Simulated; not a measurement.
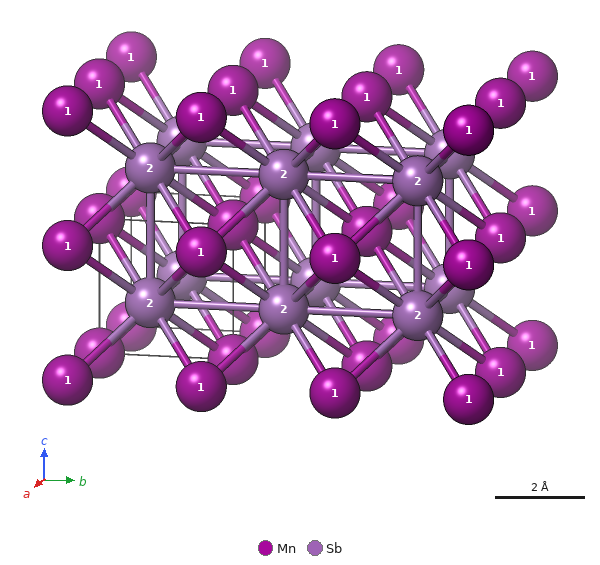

The structure as given in the input (ball-and-stick view of the cell of the calculation, repeated 2 × 3 × 2, seen slightly off an axis; atoms are numbered from 1 in the order of the input). Near neighbours in the crystal (not all of them lie inside the picture): Mn has 8 Sb at 2.70 Å; Sb has 8 Mn at 2.70 Å and 6 Sb at 3.12 Å.

**MnSb: single-point calculation**

System: MnSb (2 atoms in the cell).
Method: DFT PBE, scalar-relativistic, plane waves, PAW, spin-polarised.

The structure was built on a prototype by a generator; it need not be a known phase. It belongs to a series of runs on one base structure; here: volume fm: 0.8 V/V0. Figures and captions count atoms from 1; the log counts them from 0 in places.

The input:
```yaml
crystal:
  lattice:
    - [3.1225304897, 0.0, 0.0]
    - [0.0, 3.1225304897, 0.0]
    - [0.0, 0.0, 3.1225304897]
  atoms:
    - { symbol: Mn, position: [0.0, 0.0, 0.0], spin: 4.0 }
    - { symbol: Sb, position: [0.5, 0.5, 0.5] }
basis:
  ecutwfc: 420
kpoints:
  mp_grid: { grid: [12, 12, 12] }
hamiltonian:
  xc: pbe
scf:
  occupations: { method: gaussian, width: 0.1 }
  lower_state_search: "off"
output:
  forces: true
  stress: true
  eigenvalues: true
  populations: true
magnetization:
  spin_polarized: true
```

Run as:
```bash
dft run input.yaml --threads 1 --pin off --max-ram 2560MiB --backend cpu --events-out ev --progress --plain --runs-dir out
```

What the program printed:
```
Engine: dft, aarch64-unknown-linux-gnu
Pseudopotentials: kind: paw
Pseudopotential: Mn, paw, valence charge 15, recommended cutoff 420 eV (normal), Mn.paw
Pseudopotential: Sb, paw, valence charge 15, recommended cutoff 420 eV (normal), Sb.paw
Functional definition: PBE
  parameter kappa = 0.804
  parameter beta = 0.06672455060314922
  exchange = pbe_x(kappa = kappa, mu = beta*pi^2/3)
  correlation = pbe_c(beta = beta)
Crystal: 2 atoms, lattice volume = 30.445 Å³
Basis set: ecut = 420 eV, 619 PW (Γ), exchange–correlation on 48×48×48 points (8 copies of the dense FFT grid, shifted against one another)
Bands: 21, of which v1, the nominal top of the filled ones, is band 15 counted from 1 (14 counted from 0)
Symmetry: 48 space group operations
Space group: Pm-3m (ITA 221), of the structure as read, at distance tolerance 3.1e-5 Å
Magnetic group: BNS 221.92 (UNI 1594), of the structure as read, at distance tolerance 3.1e-5 Å
k-points: 84 of 1728
Non-local potential: Mn, projectors of the file, l = 0: 3, l = 1: 2, l = 2: 3, l = 3: 1
Non-local potential: Sb, projectors of the file, l = 0: 2, l = 1: 2, l = 2: 2, l = 3: 2
PAW form: soft (Blöchl's): semilocal exchange-correlation on the pseudo side does not see the compensation charge
PAW one-centre angular grid: Mn, 590 points (default); XC on 64 Gauss nodes
PAW one-centre angular grid: Sb, 590 points (default); XC on 64 Gauss nodes
Initial density: superposition of atomic densities (chi_scale 0.1, normalization cell)
Starting moments: Σ|m| = 4 μB on 1 of 2 sites
Initial wavefunctions: pseudopotential atomic-orbital guess
Functional: x = pbe(κ = 0.804, μ = 0.2195149727645171), c = pbe(β = 0.06672455060314922)
SCF iter   1: F=—  HF=-10382.528824 eV  |F-HF|=—  |Δ(HF+E_count)|=         —  Δρ=1.02e-1 (↑2.63e-2 ↓1.02e-1)  dr2=3.36e0  dr2_m=9.24e-1  M=2.628 μB ∫|m|=2.954 μB  β_m=0.30  ethr=3.10e-3  ⟨swp⟩=4.2  Hψ=13654  notcnv=0
preconditioner: auto → none  [metal: Δε(μ)=0.019 eV  Ē_g=19.959 eV  σ=0.100 eV  W_gap=0.11  n_scr=6 (ndim 8)  ℏωp=31.6 eV  f_vac=0.000  D(μ)=1.55/eV (n_scr^D=18)  sad-step TF]
SCF iter   2: F=—  HF=-10382.131439 eV  |F-HF|=—  |Δ(HF+E_count)|=   3.97e-1  Δρ=6.10e-2 (↑5.92e-2 ↓6.10e-2)  dr2=2.79e-1  dr2_m=9.67e-1  M=2.649 μB ∫|m|=3.036 μB  β_m=0.30  ethr=3.10e-3  ⟨swp⟩=2.2  Hψ=6280  notcnv=0  defer=219
Mixer restart at iter 2: flushing history
spin-set hold released at iteration 2 (the charge has settled, or the pull on large starting moments outlasts its swing): the magnetisation degrees of freedom join the quasi-Newton model from the next iteration; the mixer history was flushed
SCF iter   3: F=—  HF=-10382.162713 eV  |F-HF|=—  |Δ(HF+E_count)|=   3.13e-2  Δρ=5.79e-2 (↑5.79e-2 ↓3.97e-2)  dr2=1.00e-1  dr2_m=6.46e-1  M=2.557 μB ∫|m|=2.953 μB  β_m=0.65  ethr=9.31e-4  ⟨swp⟩=2.4  Hψ=4885  notcnv=0  defer=218
SCF iter   4: F=—  HF=-10382.994608 eV  |F-HF|=—  |Δ(HF+E_count)|=   8.32e-1  Δρ=8.85e-2 (↑4.56e-2 ↓8.85e-2)  dr2=5.26e0  dr2_m=1.54e-1  M=2.203 μB ∫|m|=2.616 μB  β_m=0.18  ethr=3.34e-4  ⟨swp⟩=3.5  Hψ=8347  notcnv=0  defer=223  recentre
SCF iter   5: F=—  HF=-10382.252349 eV  |F-HF|=—  |Δ(HF+E_count)|=   7.42e-1  Δρ=3.74e-2 (↑3.74e-2 ↓2.86e-2)  dr2=2.67e-2  dr2_m=2.99e-1  M=2.369 μB ∫|m|=2.789 μB  β_m=0.39  ethr=3.34e-4  ⟨swp⟩=3.0  Hψ=8637  notcnv=0  defer=222
SCF iter   6: F=—  HF=-10382.341247 eV  |F-HF|=—  |Δ(HF+E_count)|=   8.89e-2  Δρ=4.75e-3 (↑2.27e-3 ↓4.75e-3)  dr2=9.75e-3  dr2_m=1.06e-3  M=2.024 μB ∫|m|=2.419 μB  β_m=0.62  ethr=8.90e-5  ⟨swp⟩=2.3  Hψ=7777  notcnv=0  defer=219
SCF iter   7: F=—  HF=-10382.341225 eV  |F-HF|=—  |Δ(HF+E_count)|=   2.15e-5  Δρ=1.43e-3 (↑1.13e-3 ↓1.43e-3)  dr2=7.70e-5  dr2_m=4.03e-4  M=2.022 μB ∫|m|=2.398 μB  β_m=0.77  ethr=3.25e-5  ⟨swp⟩=2.5  Hψ=5215  notcnv=0  defer=219
SCF iter   8: F=—  HF=-10382.341889 eV  |F-HF|=—  |Δ(HF+E_count)|=   6.64e-4  Δρ=5.27e-4 (↑2.26e-4 ↓5.27e-4)  dr2=1.13e-4  dr2_m=1.84e-5  M=2.013 μB ∫|m|=2.373 μB  β_m=0.82  ethr=2.57e-7  ⟨swp⟩=2.2  Hψ=5925  notcnv=0  defer=218
SCF iter   9: F=—  HF=-10382.341911 eV  |F-HF|=—  |Δ(HF+E_count)|=   2.17e-5  Δρ=3.60e-5 (↑3.60e-5 ↓2.18e-5)  dr2=2.02e-7  dr2_m=2.09e-7  M=2.012 μB ∫|m|=2.367 μB  β_m=0.91  ethr=2.57e-7  ⟨swp⟩=2.5  Hψ=4819  notcnv=0  defer=218
SCF iter  10: F=-10382.341912 eV  HF=-10382.341912 eV  |F-HF|=2.09e-8  |Δ(HF+E_count)|=   1.04e-6  Δρ=8.79e-6 (↑8.79e-6 ↓2.88e-6)  dr2=2.58e-8  dr2_m=4.94e-9  M=2.011 μB ∫|m|=2.366 μB  ethr=3.33e-10  ⟨swp⟩=8.2  Hψ=16006  notcnv=0
SCF 1 converged in 10 iterations: F = -10382.341912 eV  dr2 = 2.58e-8
  greatest PAW one-centre occupation: 1.001 electrons in one spin orbital (limit 2), on the Mn atom at site 0 (counted from 0), in its partial waves of l = 1
```

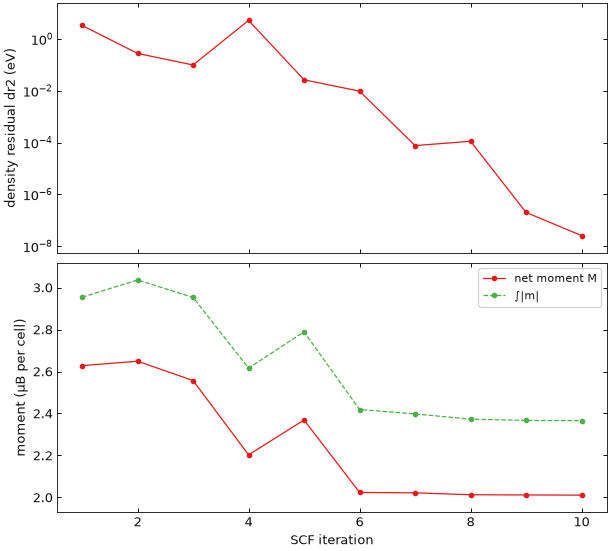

Convergence of the self-consistent field: density residual dr2 and magnetic moment against the SCF iteration. The residual comes down, with one marked jump up, by a factor of about 50, at step 4. The net moment goes from 2.6 to 2.0 μB per cell.

```
SCF converged after 10 iterations
Magnetization: 2.0114 μB (16.0057 up, 13.9943 down)
Absolute magnetization: 2.3677 μB (∫|ρ↑−ρ↓|, with the PAW one-centre terms)
Spin contamination: 0.0870 ħ² per cell (⟨S²⟩ above its minimum at these occupations)
Per-site moments (μB) at R_I (Å): [(2.150182474796149, 1.1154786753708112), (-0.0974389638871998, 1.1154786753708112)]
Free energy (F): -10382.341912 eV
Harris-Foulkes:  -10382.341912 eV  (|F-HF|=2.09e-8)
Internal energy: -10382.333061 eV  (E = F + TS)
E sigma→0 (E₀):  -10382.337487 eV
Entropy (-TS):   -0.008851 eV (-4.425 meV/atom)
Fermi energy:    18.592993 eV
--- Per-component energies (eV) ---
  E_band       = -227.964625
  E_kinetic    = 523.245468
  E_local      = -2894.017354  (includes V_loc(G=0)·N_el)
  E_nonlocal   = 609.933453
  E_hartree    = 1291.493108
  E_xc         = -255.356791
  E_vxc        = -246.299321  (∫ρ·V_xc dr)
  E_paw        = -5881.582590  (= ΣΔE_a)
  E_vpaw       = -803.819964  (= ΣTr[D̂ρ^β])
  E_aug_tail   = -0.000011  (compensation charges beyond the density's cutoff)
  E_ewald      = -3776.048344
  E_smearing   = -0.008851  (= −TS)
  E_closure    = 0.000000  (closes the sum)
  Σ components = -10382.341912   (vs F -10382.341912, Δ=0.00e0)
--- Forces (eV/Å), atoms counted from 1 ---
  atom   1  Mn    -0.00000000     0.00000000     0.00000000
  atom   2  Sb     0.00000000     0.00000000     0.00000000
  max |Σ_I F_I| component: 5.78e-29 eV/Å
--- Stress (GPa, compression-positive) ---
       18.005130       0.000000       0.000000
        0.000000      18.005130       0.000000
        0.000000       0.000000      18.005130
  P = ⅓ Tr σ = 18.0051 GPa (180.051 kbar)
--- Band table (eV; the first three rows and the last of 168) ---
  k-point 0 ↑: bands = ["-61.3776", "-30.1571", "-30.1571", "-30.1571", "-10.8652", "-10.8652", "-10.7028", "-10.7028", "-10.7028", "4.3906", "15.5429", "15.5429", "17.4497", "17.4497", "17.4497", "19.7071", "19.7071", "19.7071", "25.6957", "26.3143", "26.3143"]
  k-point 1 ↑: bands = ["-61.3775", "-30.1598", "-30.1569", "-30.1569", "-10.8646", "-10.8547", "-10.7056", "-10.7056", "-10.7024", "4.5003", "15.4126", "15.5628", "17.2736", "17.2736", "17.4495", "19.1031", "20.0024", "20.0024", "25.9269", "26.2985", "27.0854"]
  k-point 2 ↑: bands = ["-61.3770", "-30.1673", "-30.1564", "-30.1564", "-10.8629", "-10.8260", "-10.7135", "-10.7135", "-10.7013", "4.8266", "14.8288", "15.6182", "16.9131", "16.9131", "17.4487", "18.2074", "20.7209", "20.7209", "26.0547", "26.2521", "29.2391"]
  k-point 83 ↓: bands = ["-59.0453", "-27.9178", "-27.9178", "-27.9178", "-10.8212", "-10.8212", "-10.8212", "-10.6408", "-10.6408", "12.7716", "13.3497", "13.3497", "13.3497", "20.2449", "20.2449", "20.3346", "20.3346", "20.3346", "22.4855", "22.4855", "22.4855"]
--- Löwdin populations: 2 sites ---
  site symbol       q [e]    m [muB]
     0     Mn     14.7692     2.2189
     1     Sb     14.9750    -0.1887
  spilling = 0.008526 (of n_electrons = 30.000000)
```

File populations.tsv:
```
# site	symbol	l	j	q_up	q_dn
# orbitals = lowdin
# n_electrons = 30.000000
# spilling = 0.008526
0	Mn	0_3S	-	0.999167	0.999283
0	Mn	0_4S	-	0.264454	0.275279
0	Mn	1_3P	-	2.997326	2.997365
0	Mn	2_3D	-	4.233084	2.003242
1	Sb	0_5S	-	0.800062	0.805294
1	Sb	1_5P	-	1.595048	1.779629
1	Sb	2_4D	-	4.998066	4.996922
```

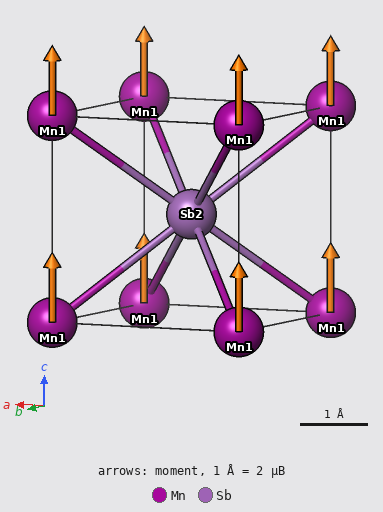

Magnetic moments of the sites as orange arrows (ball-and-stick view of the cell of the calculation, seen at an oblique angle; atoms are numbered from 1 in the order of the input); small moments hardly show. The run is collinear, so the axis drawn is arbitrary. Site moments: Mn1 (2.15 μB); Sb2 (−0.10 μB). They are counted near the atoms and needn't add up to the moment of the cell.

Key numbers:

| quantity | value |
| --- | --- |
| outcome | converged |
| space group (tolerance 0.01 Å) | Pm-3m (221) |
| electrons treated | 30 |
| free energy | −10382.3419 eV |
| Fermi energy | 18.593 eV |
| gap on the k-point mesh | none (metallic) |
| net moment of the cell | 2.01 μB |
| integrated absolute moment | 2.37 μB |
| pressure | 18.01 GPa |
| largest force (length of the vector) | under 0.001 eV/Å |
| hardware | 1 thread of Arm Neoverse V2, 24 GiB of memory available, shared host |
| wall time | 7.7 s |
| peak memory | 0.37 GiB |

Notes:

The cell is under a pressure of 18.0 GPa at this level, so it is not at its equilibrium volume.
